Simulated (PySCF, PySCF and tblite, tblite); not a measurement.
# 1-isopropylhydrazine (C₃H₁₀N₂): a scan of pyramidal angle, part 4 of 4

PySCF and tblite. Atoms count from 0. The steps go on from the part before.

## (18) Couplings, coordinate held at -26.2: B3LYP/pcJ-1+6-31G*

Job settings and geometry (Å):

```
{"job": {"kind": "j", "xc": "B3LYP", "basis": {"default": "6-31G*", "H": "pcJ-1", "N": "pcJ-1"}, "nuclei": ["H", "N"], "every": 2, "pop": false}, "charge": 0, "multiplicity": 1}
C     -1.603485    -0.108130    -0.631094
C     -0.117156     0.077958    -0.350214
C      0.126494     1.354683     0.453356
N      0.362078    -1.071774     0.420803
N      1.753404    -1.196501     0.525556
H     -1.998072     0.752889    -1.164641
H     -2.140899    -0.219679     0.307027
H     -1.772659    -0.996274    -1.237018
H      0.425073     0.159086    -1.315174
H     -0.267798     2.216327    -0.079275
H      1.190417     1.509833     0.618973
H     -0.366077     1.275392     1.418879
H      0.003817    -1.932509     0.011717
H      2.137942    -0.684148     1.304208
H      2.286599    -1.098375    -0.335493
```

Log:

```text
coarse grid: 11584 points
cycle   1  E = -229.7758304211  dE =  3.398e-01  |g| = 4.926e-01  |ddm| = 2.893e+00
cycle   2  E = -229.7562964700  dE =  1.953e-02  |g| = 5.726e-01  |ddm| = 9.636e-01
cycle   3  E = -229.8369765652  dE = -8.068e-02  |g| = 4.727e-02  |ddm| = 5.171e-01
cycle   4  E = -229.8372822205  dE = -3.057e-04  |g| = 2.268e-02  |ddm| = 4.818e-02
cycle   5  E = -229.8373855923  dE = -1.034e-04  |g| = 6.156e-03  |ddm| = 2.189e-02
cycle   6  E = -229.8373932976  dE = -7.705e-06  |g| = 1.207e-03  |ddm| = 5.078e-03
final grid: 109328 points
cycle   7  E = -229.8258251421  dE = -5.008e-05  |g| = 7.739e-03  |ddm| = 2.347e-02
cycle   8  E = -229.8258177240  dE =  7.418e-06  |g| = 9.579e-03  |ddm| = 1.406e-02
cycle   9  E = -229.8258396742  dE = -2.195e-05  |g| = 3.610e-04  |ddm| = 7.895e-03
cycle  10  E = -229.8258396892  dE = -1.502e-08  |g| = 2.283e-04  |ddm| = 4.328e-04
cycle  11  E = -229.8258397007  dE = -1.146e-08  |g| = 4.783e-05  |ddm| = 2.060e-04
cycle  12  E = -229.8258397012  dE = -4.808e-10  |g| = 1.134e-05  |ddm| = 5.051e-05
converged SCF energy = -229.8258397012

Indirect spin-spin couplings (Hz)
  i      j    bonds     total        FC       PSO       DSO        SD
  3 N    4 N    1     -8.173    -9.070     0.319     0.035     0.544
  3 N    5 H    3     -7.701    -7.772    -0.092     0.174    -0.011
  3 N    6 H    3     -1.721    -1.718     0.027    -0.057     0.027
  3 N    7 H    3     -1.321    -1.279    -0.048    -0.020     0.027
  3 N    8 H    2      0.294     0.257    -0.019     0.055     0.002
  3 N    9 H    3     -7.220    -7.352    -0.035     0.176    -0.009
  3 N   10 H    3     -0.970    -0.976    -0.011    -0.011     0.028
  3 N   11 H    3     -1.452    -1.508     0.110    -0.056     0.002
  3 N   12 H    1    -77.017   -74.420    -2.096    -0.405    -0.095
  3 N   13 H    2     -7.684    -7.559    -0.332     0.173     0.035
  3 N   14 H    2      1.971     2.247    -0.546     0.227     0.044
  4 N    5 H    4     -0.523    -0.570    -0.091     0.152    -0.014
  4 N    8 H    3     -2.773    -2.731    -0.080     0.004     0.035
  4 N   12 H    2     -5.522    -5.515    -0.223     0.147     0.068
  4 N   13 H    1    -90.814   -88.224    -2.033    -0.301    -0.257
  4 N   14 H    1    -78.187   -75.325    -2.307    -0.311    -0.244
  5 H    6 H    2    -14.073   -13.518     2.055    -2.610         -
  5 H    7 H    2    -14.224   -13.700     2.092    -2.615         -
  5 H    8 H    3      2.426     2.560     0.207    -0.340         -
  5 H    9 H    4      0.441     0.073    -0.963     1.331         -
  5 H   10 H    4     -0.189     0.309     1.034    -1.532         -
  5 H   11 H    4     -0.465    -0.245     0.372    -0.592         -
  5 H   12 H    4     -0.774    -0.253     1.160    -1.681         -
  5 H   13 H    5     -0.367    -0.064     1.086    -1.389         -
  5 H   14 H    5     -0.533    -0.251     0.800    -1.082         -
  6 H    7 H    2    -13.127   -12.597     2.018    -2.548         -
  6 H    8 H    3     12.308    13.257     1.832    -2.781         -
  6 H    9 H    4     -0.484    -0.262     0.367    -0.590         -
  6 H   10 H    4     -0.764    -0.250     1.101    -1.615         -
  6 H   13 H    5     -0.180    -0.013     0.838    -1.004         -
  6 H   14 H    5     -0.213     0.051     1.219    -1.483         -
  7 H    8 H    3      4.059     4.183     0.129    -0.254         -
  7 H    9 H    4     -0.155     0.346     1.058    -1.559         -
  7 H   10 H    4      2.884     3.420     1.315    -1.851         -
  7 H   11 H    4     -0.745    -0.238     1.126    -1.633         -
  8 H    9 H    3      1.696     1.812     0.201    -0.316         -
  8 H   10 H    3      4.285     4.386     0.066    -0.168         -
  8 H   11 H    3     11.232    12.167     1.826    -2.761         -
  8 H   12 H    3      0.594     0.766     0.807    -0.979         -
  8 H   13 H    4     -0.406    -0.226     1.229    -1.408         -
  8 H   14 H    4      1.235     0.977    -1.434     1.692         -
  9 H   10 H    2    -13.982   -13.475     2.025    -2.532         -
  9 H   11 H    2    -13.484   -12.925     2.026    -2.586         -
  9 H   12 H    4      2.173     2.613     1.721    -2.161         -
  9 H   13 H    5     -0.425    -0.056     0.748    -1.117         -
  9 H   14 H    5     -0.383    -0.075     0.748    -1.056         -
 10 H   11 H    2    -13.518   -12.999     1.909    -2.428         -
 10 H   12 H    4     -0.760    -0.505     2.043    -2.299         -
 10 H   13 H    5      0.306    -0.025    -1.728     2.060         -
 11 H   12 H    4     -0.280    -0.102     1.618    -1.796         -
 11 H   14 H    5     -0.276    -0.005     1.224    -1.495         -
 12 H   13 H    3     13.448    13.513     4.154    -4.219         -
 12 H   14 H    3     -1.331    -1.181     1.634    -1.784         -
 13 H   14 H    2      8.449     7.739     5.823    -5.113         -
```

It took 19 s on 1 thread of Intel Xeon 6975P-C, shared host; peak memory 0.85 GiB.

Key values: HOMO -6.21 eV, LUMO 1.22 eV; dipole 1.51 D.

## (19) The scan in numbers

Job settings and geometry (Å):

```
{"job": {"smiles": "CC(C)NN", "charge": 0, "mult": 1, "motion": "pyramidal angle", "what": "nitrogen", "atoms": [4], "drives": [{"terms": [["t", [14, 3, 13, 4], 0.3333333333333333], ["t", [3, 13, 14, 4], 0.3333333333333333], ["t", [13, 14, 3, 4], 0.3333333333333333]], "values": [-1.3, -1, -0.7, -0.35, 0, 0.35, 0.7, 1, 1.3], "scaled": true}], "study": "scan", "seed": 1, "jobs": [{"kind": "nmr", "xc": "PBE0", "basis": "pcSseg-1", "every": 1}, {"kind": "j", "xc": "B3LYP", "basis": {"default": "6-31G*", "H": "pcJ-1", "N": "pcJ-1"}, "nuclei": ["H", "N"], "every": 2}], "xc": "PBE0", "basis": "pcSseg-1", "kind": "scan"}, "charge": 0, "multiplicity": 1}
C     -1.595254    -0.111077    -0.629311
C     -0.108919     0.059882    -0.337801
C      0.140415     1.338919     0.461570
N      0.348737    -1.091601     0.437076
N      1.751931    -1.244686     0.539456
H     -1.978068     0.756113    -1.161092
H     -2.139437    -0.221623     0.304851
H     -1.769286    -0.995242    -1.239539
H      0.441492     0.132052    -1.299955
H     -0.254309     2.198777    -0.073203
H      1.204541     1.498723     0.623560
H     -0.350622     1.263929     1.428163
H     -0.014639    -1.949044     0.026983
H      2.093219    -0.595352     1.242664
H      2.225785    -1.031781    -0.345333
```

Log:

```text
coordinate    xTB      DFT (kcal/mol)
    43.00    3.503    2.449
    35.30    1.521    0.814
    26.00    2.535    1.687
    13.40    5.072    3.672
    -0.10    6.099    4.587
   -13.60    4.420    3.531
   -26.20    1.343    1.206
   -35.50    0.000    0.000
   -43.10    1.758    1.298
```

Shieldings (ppm) of atoms that vary much, hydrogens weighed ten times:

```csv
coordinate (°),DFT energy (kcal/mol),N4,N3,H10,H14,C1
43.0,2.45,181.7,156.0,29.26,29.01,131.5
35.3,0.81,184.7,161.0,29.20,29.23,131.1
26.0,1.69,192.1,164.2,29.21,29.43,130.3
13.4,3.67,202.5,166.4,29.39,29.53,129.2
-0.1,4.59,207.2,166.9,29.66,29.63,128.1
-13.6,3.53,203.2,166.0,29.90,29.66,127.3
-26.2,1.21,192.0,164.5,30.10,29.72,126.7
-35.5,0.00,180.9,162.6,30.20,29.84,126.1
-43.1,1.30,173.2,160.3,30.26,29.97,125.7
```

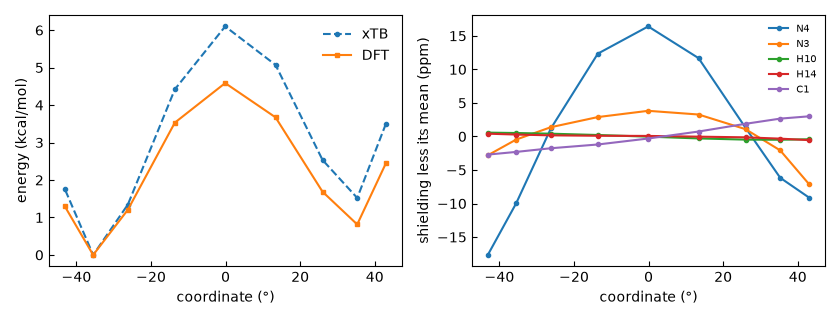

Energy and shieldings along the coordinate.

Couplings (Hz) that vary most:

```csv
coordinate (°),N4–H13,N4–H14,H13–H14,H12–H13,N3–H12,N3–H13
43.0,-60.5,-49.5,-14.6,0.1,-64.6,-1.8
26.0,-90.8,-77.6,7.8,-1.4,-67.4,-7.6
-0.1,-115.6,-102.9,25.7,4.2,-74.6,-12.3
-26.2,-90.8,-78.2,8.4,13.4,-77.0,-7.7
-43.1,-60.4,-50.6,-14.1,14.2,-74.4,-1.9
```

## (20) Summary of results

The summary covers parts 1 to 4.

| quantity | value |
| --- | --- |
| energy range along the scan | DFT 4.59, xTB 6.10 kcal/mol |
| range of σ(N4) | 173.2 to 207.2 ppm |

What this shows: The coupling N4–H13 swings from -115.6 to -60.4 Hz along the coordinate. The DFT energy changes by 4.59 kcal/mol over the points computed, against kT of 0.59 kcal/mol at 298 K.
